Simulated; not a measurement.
# Molecular dynamics of ZrNH3Cl4 (part 1 of 4)

The run: molecular dynamics of ZrNH3Cl4. Method and program: RKS B3LYP/def2-SVP.

It belongs to a series of runs on one base structure; here: dynamics from the highest image of the converged band.

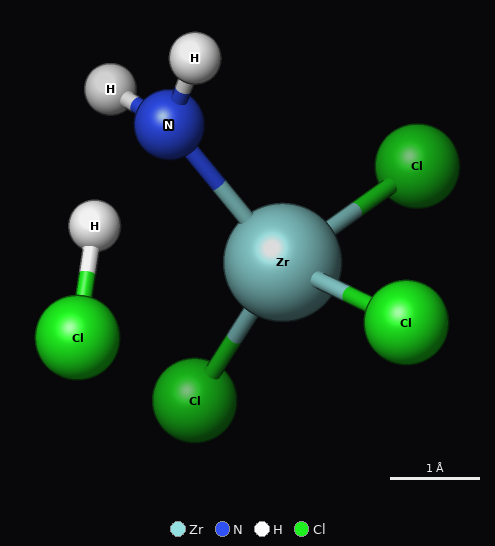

**Figure 1.** The starting structure (ball-and-stick view, seen at a tilt). Sticks mark near contacts. Bond lengths as drawn: Cl–H 1.37 Å, Cl–Zr 2.35 Å, H–N 1.02 Å and N–Zr 2.08 Å.

Input file:
```yaml
crystal:
  periodic: [false, false, false]
  atoms:
    - { symbol: Zr, position_ang: [0.075043, -0.090482, 0.116324] }
    - { symbol: "N", position_ang: [0.072641, -0.07507, 2.198288] }
    - { symbol: H, position_ang: [-0.7778, -0.258122, 2.737393] }
    - { symbol: H, position_ang: [0.644943, 0.583076, 2.733792] }
    - { symbol: Cl, position_ang: [2.191573, 0.36807, -0.80881] }
    - { symbol: Cl, position_ang: [-1.104247, 1.882887, -0.378906] }
    - { symbol: Cl, position_ang: [-1.340006, -1.737842, -0.794611] }
    - { symbol: Cl, position_ang: [1.545621, -2.548057, 1.412851] }
    - { symbol: H, position_ang: [0.94173, -1.536459, 2.105877] }
basis:
  gaussian: { orbitals: def2-SVP }
hamiltonian:
  xc: b3lyp
md:
  timestep: 0.5
  n_steps: 200
  ensemble: nve
  temperature: 300.0
  initial_velocities: maxwell_boltzmann
  seed: 4578
```

Machine: 4 threads of Arm Neoverse V1, 24 GiB of memory available, shared host.

Launched with:
```bash
dft run input.yaml --threads 4 --pin off --max-ram 5120MiB --backend cpu --events-out ev --progress --plain --runs-dir out
```

Output:
```
Engine: dft, aarch64-unknown-linux-gnu
Functional definition: B3LYP
  parameter a0 = 0.2
  parameter ax = 0.72
  parameter ac = 0.81
  exchange = (1 - a0 - ax)*slater_x + ax*b88_x + a0*exact_x
  correlation = (1 - ac)*vwn_rpa_c + ac*lyp_c
1360 factors; integrals over basis functions are off by at most 2.3e-4 eV
mean field evaluation 1: about -52895.8055 eV, gradient 5.9e1 eV
mean field evaluation 2: about -52850.9929 eV, gradient 1.4e2 eV
mean field evaluation 4: about -52902.7396 eV, gradient 1.2e1 eV
mean field evaluation 8: about -52903.1812 eV, gradient 4.3e-1 eV
mean field evaluation 16: about -52903.1818 eV, gradient 8.3e-5 eV
mean field -52903.18178910 eV, -1944.1560716849 hartree, gradient 8.3e-5 eV, S^2 0.000000; 0 other end points of the search recorded, 0 dependent functions left out
the calculation of the forces begins
reference -52903.18215252 eV, -1944.1560850401 hartree; 45, 45 occupied and 87, 87 virtual orbitals, 1360 factors
md step     0: t =     0.00 fs  T =   300.0 K  F+E_penalty+E_count = -52903.18178910 eV  E_kin = 0.271446 eV  conserved = -52902.91034310 eV  (29 SCF iters)
these checks for a lower state are left out or cut short: starts, cluster_reference, orbital_swaps, neighbouring_geometries, increment
1360 factors; integrals over basis functions are off by at most 2.2e-4 eV
mean field -52903.17846345 eV, -1944.1559494696 hartree, gradient 8.2e-6 eV, S^2 0.000000; 0 other end points of the search recorded, 0 dependent functions left out
the calculation of the forces begins
reference -52903.17882688 eV, -1944.1559628254 hartree; 45, 45 occupied and 87, 87 virtual orbitals, 1360 factors
md step     1: t =     0.50 fs  T =   296.4 K  F+E_penalty+E_count = -52903.17846345 eV  E_kin = 0.268170 eV  conserved = -52902.91029355 eV  (33 SCF iters)
[... from here on the SCF iterations and repeated set-up lines of each step are left out, up to the last step ...]
md step     2: t =     1.00 fs  T =   286.6 K  F+E_penalty+E_count = -52903.16944382 eV  E_kin = 0.259320 eV  conserved = -52902.91012379 eV  (33 SCF iters)
md step     3: t =     1.50 fs  T =   273.5 K  F+E_penalty+E_count = -52903.15741499 eV  E_kin = 0.247513 eV  conserved = -52902.90990238 eV  (33 SCF iters)
md step     4: t =     2.00 fs  T =   260.9 K  F+E_penalty+E_count = -52903.14582136 eV  E_kin = 0.236089 eV  conserved = -52902.90973269 eV  (33 SCF iters)
md step     5: t =     2.50 fs  T =   251.6 K  F+E_penalty+E_count = -52903.13730111 eV  E_kin = 0.227610 eV  conserved = -52902.90969093 eV  (33 SCF iters)
md step     6: t =     3.00 fs  T =   246.2 K  F+E_penalty+E_count = -52903.13252752 eV  E_kin = 0.222748 eV  conserved = -52902.90977996 eV  (33 SCF iters)
md step     7: t =     3.50 fs  T =   243.4 K  F+E_penalty+E_count = -52903.13016151 eV  E_kin = 0.220230 eV  conserved = -52902.90993169 eV  (33 SCF iters)
md step     8: t =     4.00 fs  T =   240.7 K  F+E_penalty+E_count = -52903.12786362 eV  E_kin = 0.217804 eV  conserved = -52902.91005918 eV  (33 SCF iters)
md step     9: t =     4.50 fs  T =   236.0 K  F+E_penalty+E_count = -52903.12362100 eV  E_kin = 0.213514 eV  conserved = -52902.91010716 eV  (33 SCF iters)
md step    10: t =     5.00 fs  T =   228.3 K  F+E_penalty+E_count = -52903.11662354 eV  E_kin = 0.206554 eV  conserved = -52902.91006943 eV  (33 SCF iters)
md step    11: t =     5.50 fs  T =   218.2 K  F+E_penalty+E_count = -52903.10739687 eV  E_kin = 0.197421 eV  conserved = -52902.90997616 eV  (33 SCF iters)
md step    12: t =     6.00 fs  T =   207.2 K  F+E_penalty+E_count = -52903.09735936 eV  E_kin = 0.187488 eV  conserved = -52902.90987087 eV  (26 SCF iters)
md step    13: t =     6.50 fs  T =   197.1 K  F+E_penalty+E_count = -52903.08813951 eV  E_kin = 0.178345 eV  conserved = -52902.90979412 eV  (26 SCF iters)
md step    14: t =     7.00 fs  T =   189.2 K  F+E_penalty+E_count = -52903.08092615 eV  E_kin = 0.171153 eV  conserved = -52902.90977360 eV  (27 SCF iters)
md step    15: t =     7.50 fs  T =   183.7 K  F+E_penalty+E_count = -52903.07601989 eV  E_kin = 0.166200 eV  conserved = -52902.90981951 eV  (27 SCF iters)
md step    16: t =     8.00 fs  T =   179.9 K  F+E_penalty+E_count = -52903.07268099 eV  E_kin = 0.162761 eV  conserved = -52902.90991992 eV  (27 SCF iters)
md step    17: t =     8.50 fs  T =   176.1 K  F+E_penalty+E_count = -52903.06933552 eV  E_kin = 0.159296 eV  conserved = -52902.91003978 eV  (27 SCF iters)
md step    18: t =     9.00 fs  T =   170.2 K  F+E_penalty+E_count = -52903.06414490 eV  E_kin = 0.154018 eV  conserved = -52902.91012688 eV  (27 SCF iters)
md step    19: t =     9.50 fs  T =   161.0 K  F+E_penalty+E_count = -52903.05583434 eV  E_kin = 0.145706 eV  conserved = -52902.91012793 eV  (30 SCF iters)
md step    20: t =    10.00 fs  T =   148.6 K  F+E_penalty+E_count = -52903.04450745 eV  E_kin = 0.134492 eV  conserved = -52902.91001577 eV  (27 SCF iters)
md step    21: t =    10.50 fs  T =   135.1 K  F+E_penalty+E_count = -52903.03201561 eV  E_kin = 0.122197 eV  conserved = -52902.90981907 eV  (26 SCF iters)
md step    22: t =    11.00 fs  T =   123.6 K  F+E_penalty+E_count = -52903.02146937 eV  E_kin = 0.111844 eV  conserved = -52902.90962516 eV  (27 SCF iters)
md step    23: t =    11.50 fs  T =   117.5 K  F+E_penalty+E_count = -52903.01587962 eV  E_kin = 0.106340 eV  conserved = -52902.90953936 eV  (26 SCF iters)
md step    24: t =    12.00 fs  T =   118.2 K  F+E_penalty+E_count = -52903.01656172 eV  E_kin = 0.106945 eV  conserved = -52902.90961716 eV  (26 SCF iters)
md step    25: t =    12.50 fs  T =   124.3 K  F+E_penalty+E_count = -52903.02230755 eV  E_kin = 0.112484 eV  conserved = -52902.90982306 eV  (26 SCF iters)
md step    26: t =    13.00 fs  T =   132.5 K  F+E_penalty+E_count = -52903.02992381 eV  E_kin = 0.119870 eV  conserved = -52902.91005405 eV  (26 SCF iters)
md step    27: t =    13.50 fs  T =   138.8 K  F+E_penalty+E_count = -52903.03579102 eV  E_kin = 0.125585 eV  conserved = -52902.91020650 eV  (26 SCF iters)
md step    28: t =    14.00 fs  T =   140.6 K  F+E_penalty+E_count = -52903.03746413 eV  E_kin = 0.127235 eV  conserved = -52902.91022907 eV  (26 SCF iters)
md step    29: t =    14.50 fs  T =   137.5 K  F+E_penalty+E_count = -52903.03450354 eV  E_kin = 0.124371 eV  conserved = -52902.91013270 eV  (26 SCF iters)
md step    30: t =    15.00 fs  T =   130.8 K  F+E_penalty+E_count = -52903.02834976 eV  E_kin = 0.118382 eV  conserved = -52902.90996819 eV  (27 SCF iters)
md step    31: t =    15.50 fs  T =   123.5 K  F+E_penalty+E_count = -52903.02155010 eV  E_kin = 0.111752 eV  conserved = -52902.90979814 eV  (26 SCF iters)
md step    32: t =    16.00 fs  T =   118.4 K  F+E_penalty+E_count = -52903.01677152 eV  E_kin = 0.107095 eV  conserved = -52902.90967602 eV  (26 SCF iters)
md step    33: t =    16.50 fs  T =   117.5 K  F+E_penalty+E_count = -52903.01593653 eV  E_kin = 0.106301 eV  conserved = -52902.90963595 eV  (26 SCF iters)
md step    34: t =    17.00 fs  T =   121.6 K  F+E_penalty+E_count = -52903.01967384 eV  E_kin = 0.109987 eV  conserved = -52902.90968652 eV  (25 SCF iters)
md step    35: t =    17.50 fs  T =   129.7 K  F+E_penalty+E_count = -52903.02718698 eV  E_kin = 0.117379 eV  conserved = -52902.90980839 eV  (26 SCF iters)
md step    36: t =    18.00 fs  T =   139.9 K  F+E_penalty+E_count = -52903.03657817 eV  E_kin = 0.126623 eV  conserved = -52902.90995556 eV  (27 SCF iters)
md step    37: t =    18.50 fs  T =   149.8 K  F+E_penalty+E_count = -52903.04558782 eV  E_kin = 0.135522 eV  conserved = -52902.91006595 eV  (27 SCF iters)
md step    38: t =    19.00 fs  T =   157.5 K  F+E_penalty+E_count = -52903.05256549 eV  E_kin = 0.142481 eV  conserved = -52902.91008415 eV  (33 SCF iters)
md step    39: t =    19.50 fs  T =   162.8 K  F+E_penalty+E_count = -52903.05730078 eV  E_kin = 0.147307 eV  conserved = -52902.90999419 eV  (33 SCF iters)
md step    40: t =    20.00 fs  T =   167.3 K  F+E_penalty+E_count = -52903.06122321 eV  E_kin = 0.151381 eV  conserved = -52902.90984220 eV  (33 SCF iters)
md step    41: t =    20.50 fs  T =   173.4 K  F+E_penalty+E_count = -52903.06665763 eV  E_kin = 0.156934 eV  conserved = -52902.90972350 eV  (30 SCF iters)
md step    42: t =    21.00 fs  T =   183.1 K  F+E_penalty+E_count = -52903.07537534 eV  E_kin = 0.165651 eV  conserved = -52902.90972414 eV  (33 SCF iters)
md step    43: t =    21.50 fs  T =   196.1 K  F+E_penalty+E_count = -52903.08730662 eV  E_kin = 0.177448 eV  conserved = -52902.90985876 eV  (33 SCF iters)
md step    44: t =    22.00 fs  T =   210.3 K  F+E_penalty+E_count = -52903.10032720 eV  E_kin = 0.190269 eV  conserved = -52902.91005833 eV  (33 SCF iters)
md step    45: t =    22.50 fs  T =   222.2 K  F+E_penalty+E_count = -52903.11129859 eV  E_kin = 0.201080 eV  conserved = -52902.91021871 eV  (33 SCF iters)
md step    46: t =    23.00 fs  T =   229.2 K  F+E_penalty+E_count = -52903.11764695 eV  E_kin = 0.207380 eV  conserved = -52902.91026677 eV  (33 SCF iters)
md step    47: t =    23.50 fs  T =   230.2 K  F+E_penalty+E_count = -52903.11850593 eV  E_kin = 0.208314 eV  conserved = -52902.91019205 eV  (33 SCF iters)
md step    48: t =    24.00 fs  T =   226.4 K  F+E_penalty+E_count = -52903.11492181 eV  E_kin = 0.204886 eV  conserved = -52902.91003542 eV  (33 SCF iters)
md step    49: t =    24.50 fs  T =   220.4 K  F+E_penalty+E_count = -52903.10925280 eV  E_kin = 0.199393 eV  conserved = -52902.90985939 eV  (34 SCF iters)
md step    50: t =    25.00 fs  T =   214.9 K  F+E_penalty+E_count = -52903.10420883 eV  E_kin = 0.194489 eV  conserved = -52902.90971998 eV  (34 SCF iters)
md step    51: t =    25.50 fs  T =   212.5 K  F+E_penalty+E_count = -52903.10195945 eV  E_kin = 0.192307 eV  conserved = -52902.90965258 eV  (34 SCF iters)
md step    52: t =    26.00 fs  T =   214.3 K  F+E_penalty+E_count = -52903.10355668 eV  E_kin = 0.193890 eV  conserved = -52902.90966706 eV  (34 SCF iters)
md step    53: t =    26.50 fs  T =   219.9 K  F+E_penalty+E_count = -52903.10876400 eV  E_kin = 0.199015 eV  conserved = -52902.90974895 eV  (34 SCF iters)
md step    54: t =    27.00 fs  T =   228.1 K  F+E_penalty+E_count = -52903.11628354 eV  E_kin = 0.206420 eV  conserved = -52902.90986339 eV  (34 SCF iters)
md step    55: t =    27.50 fs  T =   236.9 K  F+E_penalty+E_count = -52903.12432019 eV  E_kin = 0.214360 eV  conserved = -52902.90996013 eV  (34 SCF iters)
md step    56: t =    28.00 fs  T =   244.7 K  F+E_penalty+E_count = -52903.13137772 eV  E_kin = 0.221390 eV  conserved = -52902.90998791 eV  (33 SCF iters)
md step    57: t =    28.50 fs  T =   251.1 K  F+E_penalty+E_count = -52903.13707463 eV  E_kin = 0.227163 eV  conserved = -52902.90991114 eV  (33 SCF iters)
md step    58: t =    29.00 fs  T =   257.4 K  F+E_penalty+E_count = -52903.14266897 eV  E_kin = 0.232931 eV  conserved = -52902.90973826 eV  (33 SCF iters)
md step    59: t =    29.50 fs  T =   266.8 K  F+E_penalty+E_count = -52903.15090971 eV  E_kin = 0.241377 eV  conserved = -52902.90953264 eV  (30 SCF iters)
md step    60: t =    30.00 fs  T =   282.5 K  F+E_penalty+E_count = -52903.16505095 eV  E_kin = 0.255655 eV  conserved = -52902.90939593 eV  (34 SCF iters)
md step    61: t =    30.50 fs  T =   307.1 K  F+E_penalty+E_count = -52903.18732755 eV  E_kin = 0.277911 eV  conserved = -52902.90941673 eV  (34 SCF iters)
md step    62: t =    31.00 fs  T =   340.4 K  F+E_penalty+E_count = -52903.21765499 eV  E_kin = 0.308032 eV  conserved = -52902.90962326 eV  (33 SCF iters)
md step    63: t =    31.50 fs  T =   379.4 K  F+E_penalty+E_count = -52903.25325549 eV  E_kin = 0.343278 eV  conserved = -52902.90997794 eV  (33 SCF iters)
md step    64: t =    32.00 fs  T =   418.7 K  F+E_penalty+E_count = -52903.28928432 eV  E_kin = 0.378868 eV  conserved = -52902.91041616 eV  (33 SCF iters)
md step    65: t =    32.50 fs  T =   452.1 K  F+E_penalty+E_count = -52903.31990872 eV  E_kin = 0.409029 eV  conserved = -52902.91087930 eV  (33 SCF iters)
md step    66: t =    33.00 fs  T =   473.1 K  F+E_penalty+E_count = -52903.33936109 eV  E_kin = 0.428068 eV  conserved = -52902.91129293 eV  (33 SCF iters)
md step    67: t =    33.50 fs  T =   477.1 K  F+E_penalty+E_count = -52903.34321110 eV  E_kin = 0.431705 eV  conserved = -52902.91150565 eV  (32 SCF iters)
md step    68: t =    34.00 fs  T =   463.5 K  F+E_penalty+E_count = -52903.33062082 eV  E_kin = 0.419344 eV  conserved = -52902.91127709 eV  (32 SCF iters)
md step    69: t =    34.50 fs  T =   438.9 K  F+E_penalty+E_count = -52903.30755652 eV  E_kin = 0.397111 eV  conserved = -52902.91044512 eV  (32 SCF iters)
md step    70: t =    35.00 fs  T =   419.0 K  F+E_penalty+E_count = -52903.28841585 eV  E_kin = 0.379152 eV  conserved = -52902.90926435 eV  (33 SCF iters)
md step    71: t =    35.50 fs  T =   423.3 K  F+E_penalty+E_count = -52903.29156868 eV  E_kin = 0.383055 eV  conserved = -52902.90851361 eV  (33 SCF iters)
md step    72: t =    36.00 fs  T =   463.2 K  F+E_penalty+E_count = -52903.32799355 eV  E_kin = 0.419073 eV  conserved = -52902.90892080 eV  (33 SCF iters)
md step    73: t =    36.50 fs  T =   531.5 K  F+E_penalty+E_count = -52903.39129656 eV  E_kin = 0.480937 eV  conserved = -52902.91035952 eV  (33 SCF iters)
md step    74: t =    37.00 fs  T =   605.5 K  F+E_penalty+E_count = -52903.45978930 eV  E_kin = 0.547881 eV  conserved = -52902.91190794 eV  (33 SCF iters)
md step    75: t =    37.50 fs  T =   659.8 K  F+E_penalty+E_count = -52903.50969002 eV  E_kin = 0.596969 eV  conserved = -52902.91272087 eV  (34 SCF iters)
md step    76: t =    38.00 fs  T =   679.7 K  F+E_penalty+E_count = -52903.52763531 eV  E_kin = 0.615038 eV  conserved = -52902.91259746 eV  (33 SCF iters)
md step    77: t =    38.50 fs  T =   665.7 K  F+E_penalty+E_count = -52903.51422469 eV  E_kin = 0.602375 eV  conserved = -52902.91184976 eV  (34 SCF iters)
md step    78: t =    39.00 fs  T =   628.8 K  F+E_penalty+E_count = -52903.47985478 eV  E_kin = 0.568928 eV  conserved = -52902.91092676 eV  (30 SCF iters)
md step    79: t =    39.50 fs  T =   583.5 K  F+E_penalty+E_count = -52903.43810082 eV  E_kin = 0.527938 eV  conserved = -52902.91016321 eV  (33 SCF iters)
md step    80: t =    40.00 fs  T =   542.5 K  F+E_penalty+E_count = -52903.40055260 eV  E_kin = 0.490863 eV  conserved = -52902.90968948 eV  (33 SCF iters)
md step    81: t =    40.50 fs  T =   514.1 K  F+E_penalty+E_count = -52903.37462335 eV  E_kin = 0.465161 eV  conserved = -52902.90946200 eV  (33 SCF iters)
md step    82: t =    41.00 fs  T =   502.5 K  F+E_penalty+E_count = -52903.36400189 eV  E_kin = 0.454640 eV  conserved = -52902.90936213 eV  (34 SCF iters)
md step    83: t =    41.50 fs  T =   509.5 K  F+E_penalty+E_count = -52903.37032457 eV  E_kin = 0.461025 eV  conserved = -52902.90929966 eV  (34 SCF iters)
md step    84: t =    42.00 fs  T =   536.3 K  F+E_penalty+E_count = -52903.39450175 eV  E_kin = 0.485229 eV  conserved = -52902.90927319 eV  (34 SCF iters)
md step    85: t =    42.50 fs  T =   582.9 K  F+E_penalty+E_count = -52903.43677906 eV  E_kin = 0.527408 eV  conserved = -52902.90937137 eV  (34 SCF iters)
md step    86: t =    43.00 fs  T =   647.3 K  F+E_penalty+E_count = -52903.49546839 eV  E_kin = 0.585727 eV  conserved = -52902.90974110 eV  (34 SCF iters)
md step    87: t =    43.50 fs  T =   723.2 K  F+E_penalty+E_count = -52903.56485823 eV  E_kin = 0.654328 eV  conserved = -52902.91053021 eV  (33 SCF iters)
md step    88: t =    44.00 fs  T =   797.4 K  F+E_penalty+E_count = -52903.63325107 eV  E_kin = 0.721465 eV  conserved = -52902.91178583 eV  (33 SCF iters)
md step    89: t =    44.50 fs  T =   850.4 K  F+E_penalty+E_count = -52903.68277428 eV  E_kin = 0.769499 eV  conserved = -52902.91327506 eV  (33 SCF iters)
md step    90: t =    45.00 fs  T =   861.3 K  F+E_penalty+E_count = -52903.69362446 eV  E_kin = 0.779344 eV  conserved = -52902.91428057 eV  (33 SCF iters)
md step    91: t =    45.50 fs  T =   819.6 K  F+E_penalty+E_count = -52903.65525687 eV  E_kin = 0.741549 eV  conserved = -52902.91370833 eV  (33 SCF iters)
md step    92: t =    46.00 fs  T =   741.2 K  F+E_penalty+E_count = -52903.58173372 eV  E_kin = 0.670666 eV  conserved = -52902.91106805 eV  (33 SCF iters)
md step    93: t =    46.50 fs  T =   672.4 K  F+E_penalty+E_count = -52903.51629936 eV  E_kin = 0.608390 eV  conserved = -52902.90790944 eV  (34 SCF iters)
md step    94: t =    47.00 fs  T =   662.8 K  F+E_penalty+E_count = -52903.50682722 eV  E_kin = 0.599680 eV  conserved = -52902.90714680 eV  (33 SCF iters)
md step    95: t =    47.50 fs  T =   724.0 K  F+E_penalty+E_count = -52903.56466873 eV  E_kin = 0.655116 eV  conserved = -52902.90955236 eV  (33 SCF iters)
md step    96: t =    48.00 fs  T =   819.5 K  F+E_penalty+E_count = -52903.65413388 eV  E_kin = 0.741472 eV  conserved = -52902.91266236 eV  (30 SCF iters)
md step    97: t =    48.50 fs  T =   898.0 K  F+E_penalty+E_count = -52903.72662451 eV  E_kin = 0.812551 eV  conserved = -52902.91407374 eV  (32 SCF iters)
md step    98: t =    49.00 fs  T =   931.2 K  F+E_penalty+E_count = -52903.75620993 eV  E_kin = 0.842605 eV  conserved = -52902.91360454 eV  (32 SCF iters)
md step    99: t =    49.50 fs  T =   920.4 K  F+E_penalty+E_count = -52903.74510032 eV  E_kin = 0.832792 eV  conserved = -52902.91230878 eV  (32 SCF iters)
md step   100: t =    50.00 fs  T =   882.7 K  F+E_penalty+E_count = -52903.70976335 eV  E_kin = 0.798698 eV  conserved = -52902.91106572 eV  (33 SCF iters)
md step   101: t =    50.50 fs  T =   837.2 K  F+E_penalty+E_count = -52903.66772201 eV  E_kin = 0.757539 eV  conserved = -52902.91018282 eV  (33 SCF iters)
md step   102: t =    51.00 fs  T =   798.5 K  F+E_penalty+E_count = -52903.63213232 eV  E_kin = 0.722515 eV  conserved = -52902.90961778 eV  (33 SCF iters)
md step   103: t =    51.50 fs  T =   776.4 K  F+E_penalty+E_count = -52903.61172522 eV  E_kin = 0.702470 eV  conserved = -52902.90925556 eV  (33 SCF iters)
md step   104: t =    52.00 fs  T =   777.1 K  F+E_penalty+E_count = -52903.61217418 eV  E_kin = 0.703132 eV  conserved = -52902.90904214 eV  (34 SCF iters)
md step   105: t =    52.50 fs  T =   804.3 K  F+E_penalty+E_count = -52903.63675926 eV  E_kin = 0.727753 eV  conserved = -52902.90900586 eV  (34 SCF iters)
```

The B3LYP/def2-SVP dynamics run behind this (9 atoms in its input) took 12 min of wall time on 4 threads of Arm Neoverse V1. The machine was shared with other jobs. The program was a development build.
